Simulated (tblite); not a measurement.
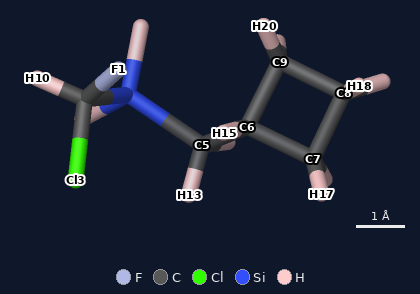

*The input geometry (stick view, seen at a tilt; atoms are numbered from 1 in the order of the input).*

Bond lengths as drawn: C–C 1.52 to 1.54 Å, C–Cl 1.79 Å, C–F 1.37 Å, C–H 1.09 Å, C–Si 1.90 to 1.94 Å and H–Si 1.46 Å.

**C6H12ClFSi: frequency calculation**

The run: frequency calculation of C6H12ClFSi. Method and program: GFN2-xTB harmonic vibrations, gas phase (tblite 0.8.0).

It belongs to a series of runs on one base structure; here: H on C replaced by cBu.

Input:
```
{"job": {"kind": "ir", "xc": "GFN2-xTB", "basis": "xTB"}, "charge": 0, "multiplicity": 1}
F      2.212876     0.017149     1.964093
C      2.817555    -0.506277     0.856408
Cl     3.470613     0.845997    -0.108760
Si     1.565869    -1.524270    -0.215361
C      0.320053    -0.318955    -0.988174
C     -0.429844     0.534334     0.027427
C     -1.609281     1.368108    -0.508718
C     -2.477641     0.852661     0.648294
C     -1.400317    -0.193621     0.972675
H      3.679695    -1.072621     1.218504
H      2.390841    -2.191568    -1.223386
H      0.958927    -2.478192     0.715459
H      0.841829     0.344045    -1.683376
H     -0.403822    -0.883526    -1.579925
H      0.272557     1.157545     0.581309
H     -1.955091     1.021906    -1.481420
H     -1.455252     2.444265    -0.552370
H     -2.602883     1.588223     1.439969
H     -3.454879     0.460840     0.373311
H     -1.091142    -0.260735     2.013099
H     -1.659584    -1.188365     0.613391
```

The first line tells a small driver script what to run in tblite; the rest is the geometry in Å.

Machine: 1 CPU thread, shared host.

Command:
```bash
OMP_NUM_THREADS=1 python <driver script> task.json out
```

What the program printed:
```
mode    cm-1     km/mol
  1      14.9      0.46
  2      38.4      0.18
  3      73.4      1.18
  4      89.5      0.32
  5     109.8      0.12
  6     160.1      0.81
  7     186.3      1.48
  8     295.3     17.07
  9     335.7     10.63
 10     377.3      2.20
 11     383.5      3.72
 12     477.7     60.75
 13     571.7     11.90
 14     591.2     12.15
 15     665.8     37.61
 16     690.7     86.85
 17     736.7    132.19
 18     747.6     29.15
 19     774.5     91.29
 20     803.3    198.39
 21     812.0     16.15
 22     827.0      6.64
 23     922.2      2.12
 24     996.5      0.49
 25    1025.4     26.50
 26    1028.6     61.92
 27    1036.6      2.91
 28    1039.6      1.37
 29    1080.0      7.44
 30    1146.9      4.19
 31    1151.3     10.75
 32    1175.9      5.91
 33    1186.1      0.39
 34    1211.2      7.26
 35    1234.2      2.75
 36    1245.0      2.07
 37    1255.1      2.38
 38    1259.9      0.75
 39    1264.6     21.37
 40    1276.2      1.76
 41    1339.9      8.90
 42    1459.7      4.51
 43    1474.9      0.57
 44    1477.0      0.14
 45    1495.7      0.19
 46    2263.4    347.69
 47    2273.0    199.32
 48    2927.5     14.45
 49    2955.0     36.04
 50    2970.5     14.77
 51    2981.1     17.62
 52    2994.7     15.51
 53    2999.4      1.68
 54    3012.2     33.45
 55    3013.8     94.59
 56    3016.3     65.87
 57    3024.1     77.18
```

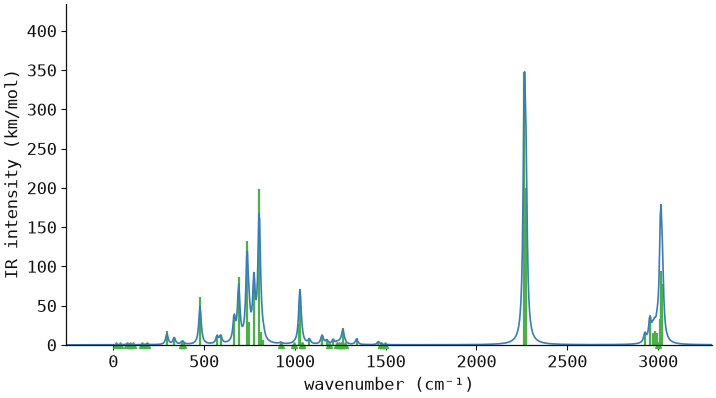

*Harmonic infrared spectrum, unscaled: sticks (degenerate modes added up, dark ones marked on the axis) with a Lorentzian envelope of 16 cm⁻¹ full width, scaled to the tallest stick.*

57 modes from 15 to 3024 cm⁻¹, none imaginary. The strongest line is at 2263 cm⁻¹ (348 km/mol).

Results in brief:

| quantity | value |
| --- | --- |
| outcome | converged |
| total energy | −815.1559 eV |
| zero-point energy | 102.8940 kcal/mol |
| wall time | 0.93 s |
| peak memory | 0.18 GiB |

Hardware: one thread of Arm Neoverse V2. The machine was shared with other jobs.
